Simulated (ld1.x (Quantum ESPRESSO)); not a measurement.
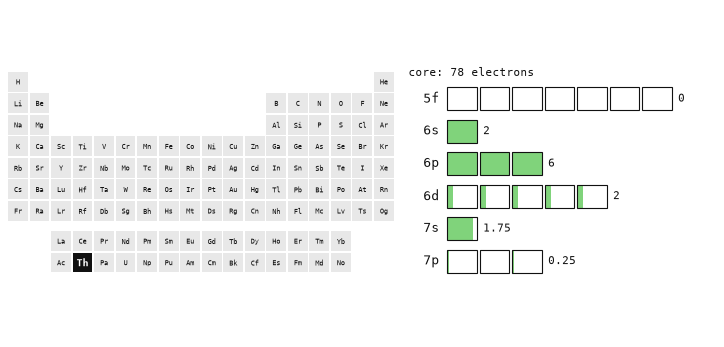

*Left, the place of thorium in the periodic table; right, the valence shells of the reference configuration: a box for each of the 2l + 1 orbitals, shaded by the share of the shell that is filled, with the electron count at the right. The shells are those of the unaltered input.*

# Th: pseudopotential generation

Thorium (Th, Z = 90), core [Xe] 4f14 5d10, reference valence 5f0 6s2 6p6 6d2 7s1.75 7p0.25, valence charge 12. (This line and the method describe the unaltered input from which the odd one was made.) Level asked for: ultrasoft potential, PBEsol, fully relativistic, made with ld1.x (Quantum ESPRESSO) 7.5.

### Input file
```
 &input
   title='Th', zed=90., rel=2, dft='PBESOL', iswitch=3,
   config='[Rn] 5f0 6d2 7s1.75 7p0.25', rel_dist='average',
   nld=7, rlderiv=3.70, eminld=-5.0, emaxld=5.0, deld=0.02
 /
 &inputp
   pseudotype=3, tm=.true., lloc=-1, rcloc=1.15,
   nlcc=.true., new_core_ps=.true., rcore=1.35,
   which_augfun='PSQ', rmatch_augfun=0.95,
   file_pseudopw='Th.UPF', file_wfcaegen='ae.wfc', file_wfcncgen='nc.wfc', file_beta='beta', file_chi='chi', file_wfcusgen='us.wfc'
 /
8
6S  1  1   2.00   0.00  1.95  2.70  0.0
7S  2  0   1.75   0.00  1.95  2.70  0.0
6P  2  1   6.00   0.00  3.10  3.40  0.0
7P  3  1   0.25   0.00  3.10  3.40  0.0
6D  3  2   2.00   0.00  2.20  2.90  0.0
6D  3  2   0.00   0.40  2.20  2.90  0.0
5F  4  3   0.00   0.00  1.05  1.35  0.0
5F  4  3   0.00   1.75  1.05  1.35  0.0
 &test
   configts(1)='5f0 6s2 6p6 6d2 7s1.75 7p0.25'
 /
```

Run as:
```bash
ld1.x < Th.in > Th.out
```

### Output
```
     Program LD1 v.7.5

 %%%%%%%%%%%%%%%%%%%%%%%%%%%%%%%%%%%%%%%%%%%%%%%%%%%%%%%%%%%%%%%%%%%%%%%%%%%%%%
     Error in routine read_psconfig (1):
     ps-label wrong?
 %%%%%%%%%%%%%%%%%%%%%%%%%%%%%%%%%%%%%%%%%%%%%%%%%%%%%%%%%%%%%%%%%%%%%%%%%%%%%%

     stopping ...
```

### Outcome

| quantity | value |
| --- | --- |
| outcome | refused by the program |
| hardware | 1 CPU thread, shared host |

### What went wrong

The input is odd on purpose: angular momentum of 6S typed wrongly. The generator stopped with the message “read_psconfig: ps-label wrong?”.

Run time: the calculation behind this lasted 0.02 s of wall time on one thread (processor not recorded).
